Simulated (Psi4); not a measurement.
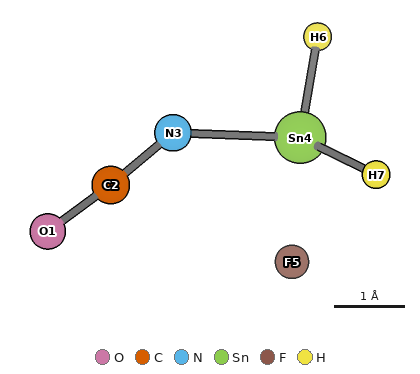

*The structure (ball-and-stick view, seen at a tilt; atoms are numbered from 1 in the order of the input). Sticks mark near contacts.*

## Single-point calculation of CH2FNOSn (part 1 of 2)

- system: CH2FNOSn
- method: MP2/def2-TZVP, UHF, core potentials def2 (Psi4 1.11)

**Output**
```
Psi4 1.11 release

   => Loading Basis Set <=

    Name: DEF2-TZVP
    Role: ORBITAL
    Keyword: BASIS

    !!!  WARNING: ECP capability is in beta. Please check occupations closely.  !!!

         ---------------------------------------------------------
                                   SCF
                              UHF Reference
                        1 Threads,   1525 MiB Core
         ---------------------------------------------------------

  ==> Geometry <==

    Molecular point group: c1
    Full point group: C1

    Geometry (in Angstrom), charge = 0, multiplicity = 1:

       Center              X                  Y                   Z               Mass
    ------------   -----------------  -----------------  -----------------  -----------------
         O           -0.178895220325    -3.285127906118    -0.908971176046    15.994914619570
         C           -0.078695220325    -2.322627906118    -0.261171176046    12.000000000000
         N            0.021904779675    -1.374027906118     0.472028823954    14.003074004430
         SN           0.200204779675     0.615772093882     0.341128823954   119.902201630000
         F           -1.144644220325     1.237692093882    -1.659049176046    18.998403162730
         H           -0.575795220325     1.280272093882     1.687828823954     1.007825032230
         H            1.806604779675     1.012672093882    -0.020571176046     1.007825032230

  Running in c1 symmetry.

  Rotational constants: A =      0.14592  B =      0.04792  C =      0.03704 [cm^-1]
  Rotational constants: A =   4374.68954  B =   1436.72212  C =   1110.29841 [MHz]
  Nuclear repulsion =  228.607081903056638

  Charge       = 0
  Multiplicity = 1
  Electrons    = 54
  Nalpha       = 27
  Nbeta        = 27

  ==> Algorithm <==

  SCF Algorithm Type is DF.
  DIIS enabled.
  MOM disabled.
  Fractional occupation disabled.
  Guess Type is SAD.
  Energy threshold   = 1.00e-06
  Density threshold  = 1.00e-06
  Integral threshold = 1.00e-12

  ==> Primary Basis <==

  Basis Set: DEF2-TZVP
    Blend: DEF2-TZVP
    Number of shells: 68
    Number of basis functions: 186
    Number of Cartesian functions: 215
    Spherical Harmonics?: true
    Max angular momentum: 3

  Core potential: DEF2-TZVP
    Number of shells: 4
    Number of ECP primitives: 18
    Number of ECP core electrons: 28
    Max angular momentum: 3

   => Loading Basis Set <=

    Name: (DEF2-TZVP AUX)
    Role: JKFIT
    Keyword: DF_BASIS_SCF

  ==> Integral Setup <==

  DFHelper Memory: AOs need 0.141 GiB; user supplied 1.118 GiB.
  SCF_SUBTYPE=INCORE selected. In-core MEM_DF algorithm will be used.
  Using in-core AOs.

  ==> MemDFJK: Density-Fitted J/K Matrices <==

    J tasked:                   Yes
    K tasked:                   Yes
    wK tasked:                   No
    Memory [MiB]:              1144
    Algorithm:                 Core
    Schwarz Cutoff:           1E-12
    Mask sparsity (%):      10.3191
    Fitting Condition:        1E-10

   => Auxiliary Basis Set <=

  Basis Set: (DEF2-TZVP AUX)
    Blend: DEF2-UNIVERSAL-JKFIT
    Number of shells: 158
    Number of basis functions: 560
    Number of Cartesian functions: 717
    Spherical Harmonics?: true
    Max angular momentum: 5

  Minimum eigenvalue in the overlap matrix is 1.8875264865E-04.
  Reciprocal condition number of the overlap matrix is 3.0956115227E-05.
    Using symmetric orthogonalization.

  ==> Pre-Iterations <==

  SCF Guess: Superposition of Atomic Densities via on-the-fly atomic UHF (no occupation information).

 WARNING: Atomic UHF is not converging! Try casting from a smaller basis or call Rob at CCMST.
   -------------------------
    Irrep   Nso     Nmo
   -------------------------
     A        186     186
   -------------------------
    Total     186     186
   -------------------------

  ==> Iterations <==

                           Total Energy        Delta E     RMS |[F,P]|

   @DF-UHF iter SAD:  -478.50881935061614   -4.78509e+02   0.00000e+00
  Mixing beta HOMO/LUMO orbitals (27,28)
   @DF-UHF iter   1:  -481.02627161281436   -2.51745e+00   4.02280e-03 ADIIS/DIIS
   @DF-UHF iter   2:  -480.60058395106842    4.25688e-01   5.68978e-03 ADIIS/DIIS
   @DF-UHF iter   3:  -480.86064031909058   -2.60056e-01   5.94791e-03 ADIIS/DIIS
   @DF-UHF iter   4:  -481.19321533399250   -3.32575e-01   1.05275e-03 ADIIS/DIIS
   @DF-UHF iter   5:  -481.21927865435146   -2.60633e-02   2.66097e-04 ADIIS/DIIS
   @DF-UHF iter   6:  -481.22520852788801   -5.92987e-03   1.52223e-04 ADIIS/DIIS
   @DF-UHF iter   7:  -481.22724517568111   -2.03665e-03   9.81690e-05 DIIS
   @DF-UHF iter   8:  -481.22794099023889   -6.95815e-04   5.91796e-05 DIIS
   @DF-UHF iter   9:  -481.22816754217024   -2.26552e-04   2.27983e-05 DIIS
   @DF-UHF iter  10:  -481.22819385261340   -2.63104e-05   1.05967e-05 DIIS
   @DF-UHF iter  11:  -481.22819895503301   -5.10242e-06   3.81880e-06 DIIS
   @DF-UHF iter  12:  -481.22820004397045   -1.08894e-06   1.80124e-06 DIIS
   @DF-UHF iter  13:  -481.22820031897953   -2.75009e-07   1.09893e-06 DIIS
   @DF-UHF iter  14:  -481.22820045118647   -1.32207e-07   8.58366e-07 DIIS
  Energy and wave function converged.

    Wavefunction stable under totally symmetric rotations.
    Lowest totally symmetric eigenvalue: 0.058032
    Lowest UHF->UHF stability eigenvalues:
       A 0.058032

    Stability analysis over.

  ==> Post-Iterations <==

   @Spin Contamination Metric:   4.637362988E-06
   @S^2 Expected:                0.000000000E+00
   @S^2 Observed:                4.637362988E-06
   @S   Expected:                0.000000000E+00
   @S   Observed:                0.000000000E+00

    Orbital Energies [Eh]
    ---------------------

    Alpha Occupied:

       1A    -26.168787     2A    -20.621938     3A    -15.602375
       4A    -11.416478     5A     -5.962191     6A     -4.155054
       7A     -4.151548     8A     -4.149098     9A     -1.478111
      10A     -1.430003    11A     -1.424438    12A     -1.418716
      13A     -1.415460    14A     -1.413876    15A     -1.400622
      16A     -1.257017    17A     -0.794480    18A     -0.735854
      19A     -0.663318    20A     -0.658632    21A     -0.624669
      22A     -0.540666    23A     -0.514810    24A     -0.509533
      25A     -0.501297    26A     -0.469545    27A     -0.460411

    Alpha Virtual:

      28A      0.007236    29A      0.056990    30A      0.078916
      31A      0.118459    32A      0.146226    33A      0.159818
      34A      0.163286    35A      0.196618    36A      0.216050
      37A      0.223404    38A      0.268104    39A      0.287989
      40A      0.298911    41A      0.312113    42A      0.368383
      43A      0.373062    44A      0.381993    45A      0.427872
      46A      0.448263    47A      0.490647    48A      0.505640
      49A      0.549054    50A      0.573849    51A      0.594205
      52A      0.625444    53A      0.681243    54A      0.708236
      55A      0.735434    56A      0.741495    57A      0.774715
      58A      0.786606    59A      0.800048    60A      0.824662
      61A      0.834173    62A      0.846854    63A      0.861149
      64A      0.917418    65A      0.938594    66A      0.959200
      67A      0.968623    68A      1.004448    69A      1.018410
      70A      1.072162    71A      1.105046    72A      1.142177
      73A      1.202483    74A      1.221255    75A      1.254295
      76A      1.274915    77A      1.291609    78A      1.335666
      79A      1.350091    80A      1.362770    81A      1.449688
      82A      1.528309    83A      1.533514    84A      1.573850
      85A      1.658929    86A      1.677568    87A      1.729172
      88A      1.818655    89A      1.833040    90A      1.852794
      91A      1.903682    92A      1.935023    93A      1.950388
      94A      1.970197    95A      2.007974    96A      2.084455
      97A      2.266429    98A      2.274742    99A      2.295698
     100A      2.354859   101A      2.371934   102A      2.383263
     103A      2.386771   104A      2.411398   105A      2.422806
     106A      2.463877   107A      2.505983   108A      2.595837
     109A      2.631303   110A      2.655674   111A      2.661428
     112A      2.665748   113A      2.685591   114A      2.754894
     115A      2.812815   116A      2.838720   117A      2.867867
     118A      2.868932   119A      2.995669   120A      3.041132
     121A      3.044945   122A      3.149593   123A      3.192857
     124A      3.202470   125A      3.228031   126A      3.234037
     127A      3.282755   128A      3.393500   129A      3.490256
     130A      3.560841   131A      3.655821   132A      3.782935
     133A      3.790336   134A      3.836521   135A      3.900290
     136A      3.963464   137A      3.977967   138A      4.049168
     139A      4.302089   140A      4.311009   141A      4.374070
     142A      4.701316   143A      4.771748   144A      4.817146
     145A      5.044792   146A      5.073003   147A      5.093816
     148A      5.415277   149A      5.481647   150A      5.565151
     151A      5.565175   152A      5.779953   153A      5.897533
     154A      5.936632   155A      6.080957   156A      6.085535
     157A      6.221697   158A      6.800427   159A      6.802656
     160A      7.010442   161A      7.040617   162A      7.338557
     163A      7.342324   164A      7.521980   165A      7.522276
     166A      7.523666   167A      7.524163   168A      7.526641
     169A      7.535413   170A      7.535469   171A      7.606754
     172A      7.760513   173A      9.001186   174A      9.004088
     175A      9.031122   176A      9.039572   177A      9.142875
     178A     24.871918   179A     33.637685   180A     36.966164
     181A     37.381297   182A     37.471799   183A     37.667365
     184A     45.706796   185A     58.541620   186A    114.025534

    Beta Occupied:

       1A    -26.168916     2A    -20.621928     3A    -15.602376
       4A    -11.416480     5A     -5.962185     6A     -4.155036
       7A     -4.151549     8A     -4.149100     9A     -1.478094
      10A     -1.430027    11A     -1.424465    12A     -1.418711
      13A     -1.415467    14A     -1.413875    15A     -1.400935
      16A     -1.257010    17A     -0.794458    18A     -0.735836
      19A     -0.663308    20A     -0.658608    21A     -0.624653
      22A     -0.540649    23A     -0.514979    24A     -0.509661
      25A     -0.501961    26A     -0.469726    27A     -0.460426

    Beta Virtual:

      28A      0.007200    29A      0.056997    30A      0.078935
      31A      0.118462    32A      0.146226    33A      0.159836
      34A      0.163305    35A      0.196636    36A      0.216059
      37A      0.223419    38A      0.268124    39A      0.288005
      40A      0.298926    41A      0.312132    42A      0.368403
      43A      0.373069    44A      0.382006    45A      0.427885
      46A      0.448275    47A      0.490665    48A      0.505660
      49A      0.549057    50A      0.573855    51A      0.594211
      52A      0.625454    53A      0.681253    54A      0.708241
      55A      0.735452    56A      0.741508    57A      0.774728
      58A      0.786612    59A      0.800011    60A      0.824654
      61A      0.834168    62A      0.846857    63A      0.861133
      64A      0.917409    65A      0.938523    66A      0.959217
      67A      0.968608    68A      1.004449    69A      1.018430
      70A      1.072176    71A      1.105069    72A      1.142193
      73A      1.202486    74A      1.221259    75A      1.254297
      76A      1.274920    77A      1.291618    78A      1.335691
      79A      1.350111    80A      1.362756    81A      1.449701
      82A      1.528316    83A      1.533516    84A      1.573848
      85A      1.658928    86A      1.677570    87A      1.729172
      88A      1.818664    89A      1.833054    90A      1.852803
      91A      1.903691    92A      1.935040    93A      1.950392
      94A      1.970206    95A      2.007987    96A      2.084459
      97A      2.266426    98A      2.274744    99A      2.295679
     100A      2.354794   101A      2.371886   102A      2.383251
     103A      2.386757   104A      2.411380   105A      2.422760
     106A      2.463881   107A      2.505980   108A      2.595842
     109A      2.631297   110A      2.655653   111A      2.661407
     112A      2.665727   113A      2.685588   114A      2.754888
     115A      2.812812   116A      2.838688   117A      2.867866
     118A      2.868928   119A      2.995656   120A      3.041142
     121A      3.044951   122A      3.149598   123A      3.192860
     124A      3.202469   125A      3.228029   126A      3.234037
     127A      3.282766   128A      3.393506   129A      3.490261
     130A      3.560845   131A      3.655823   132A      3.782855
     133A      3.790251   134A      3.836180   135A      3.900283
     136A      3.963465   137A      3.977971   138A      4.049168
     139A      4.302087   140A      4.311000   141A      4.373916
     142A      4.701316   143A      4.771748   144A      4.817146
     145A      5.044789   146A      5.073004   147A      5.093815
     148A      5.415275   149A      5.481646   150A      5.565161
     151A      5.565185   152A      5.779953   153A      5.897535
     154A      5.936635   155A      6.080963   156A      6.085541
     157A      6.221698   158A      6.800447   159A      6.802676
     160A      7.010446   161A      7.040623   162A      7.338565
     163A      7.342335   164A      7.521847   165A      7.522144
     166A      7.523573   167A      7.524068   168A      7.526493
     169A      7.535393   170A      7.535448   171A      7.606760
     172A      7.760517   173A      9.001112   174A      9.004015
     175A      9.030862   176A      9.039312   177A      9.142565
     178A     24.871917   179A     33.637684   180A     36.966165
     181A     37.381305   182A     37.471798   183A     37.667366
     184A     45.706802   185A     58.541550   186A    114.025534

    Final Occupation by Irrep:
              A
    DOCC [    27 ]
    SOCC [     0 ]
    NA   [    27 ]
    NB   [    27 ]

  @DF-UHF Final Energy:  -481.22820045118647

   => Energetics <=

    Nuclear Repulsion Energy =            228.6070819030566383
    One-Electron Energy =               -1199.7912196881470663
    Two-Electron Energy =                 489.9559373339039894
    Total Energy =                       -481.2282004511864670

  UHF NO Occupations:
  HONO-2 :   25  A 2.0000000
  HONO-1 :   26  A 2.0000000
  HONO-0 :   27  A 1.9999977
  LUNO+0 :   28  A 0.0000023
  LUNO+1 :   29  A 0.0000000
  LUNO+2 :   30  A 0.0000000
  LUNO+3 :   31  A 0.0000000

Computation Completed

Properties will be evaluated at   0.000000,   0.000000,   0.000000 [a0]

Properties computed using the SCF density matrix

 Multipole Moments:

 ------------------------------------------------------------------------------------
     Multipole            Electronic (a.u.)      Nuclear  (a.u.)        Total (a.u.)
 ------------------------------------------------------------------------------------

 L = 1.  Multiply by 2.5417464519 to convert [e a0] to [Debye]
 Dipole X            :         13.5754150          -12.1253954            1.4500196
 Dipole Y            :         43.7394100          -43.1912533            0.5481567
 Dipole Z            :         23.4225788          -21.3424639            2.0801150
 Magnitude           :                                                    2.5942072

 ------------------------------------------------------------------------------------

	total time  =         19 seconds =       0.32 minutes

    SCF Algorithm Type (re)set to DF.

   => Loading Basis Set <=

    Name: DEF2-TZVP
    Role: ORBITAL
    Keyword: BASIS

    !!!  WARNING: ECP capability is in beta. Please check occupations closely.  !!!

         ---------------------------------------------------------
                                   SCF
                              UHF Reference
                        1 Threads,   1525 MiB Core
         ---------------------------------------------------------

  ==> Geometry <==

    Molecular point group: c1
    Full point group: C1

    Geometry (in Angstrom), charge = 0, multiplicity = 1:

       Center              X                  Y                   Z               Mass
    ------------   -----------------  -----------------  -----------------  -----------------
         O           -0.178895220325    -3.285127906118    -0.908971176046    15.994914619570
         C           -0.078695220325    -2.322627906118    -0.261171176046    12.000000000000
         N            0.021904779675    -1.374027906118     0.472028823954    14.003074004430
         SN           0.200204779675     0.615772093882     0.341128823954   119.902201630000
         F           -1.144644220325     1.237692093882    -1.659049176046    18.998403162730
         H           -0.575795220325     1.280272093882     1.687828823954     1.007825032230
         H            1.806604779675     1.012672093882    -0.020571176046     1.007825032230

  Running in c1 symmetry.

  Rotational constants: A =      0.14592  B =      0.04792  C =      0.03704 [cm^-1]
  Rotational constants: A =   4374.68954  B =   1436.72212  C =   1110.29841 [MHz]
  Nuclear repulsion =  228.607081903056667

  Charge       = 0
  Multiplicity = 1
  Electrons    = 54
  Nalpha       = 27
  Nbeta        = 27

  ==> Algorithm <==

  SCF Algorithm Type is DF.
  DIIS enabled.
  MOM disabled.
  Fractional occupation disabled.
  Guess Type is READ.
  Energy threshold   = 1.00e-08
  Density threshold  = 1.00e-08
  Integral threshold = 1.00e-12

  ==> Primary Basis <==

  Basis Set: DEF2-TZVP
    Blend: DEF2-TZVP
    Number of shells: 68
    Number of basis functions: 186
    Number of Cartesian functions: 215
    Spherical Harmonics?: true
    Max angular momentum: 3
```

Time and hardware: the Psi4 run behind this (7 atoms in its input) took 27 s on one thread of AMD EPYC 7R43 (Zen 3). The command was `psi4 calc.in calc.out -n 1`. The host was shared, so the time is rough.
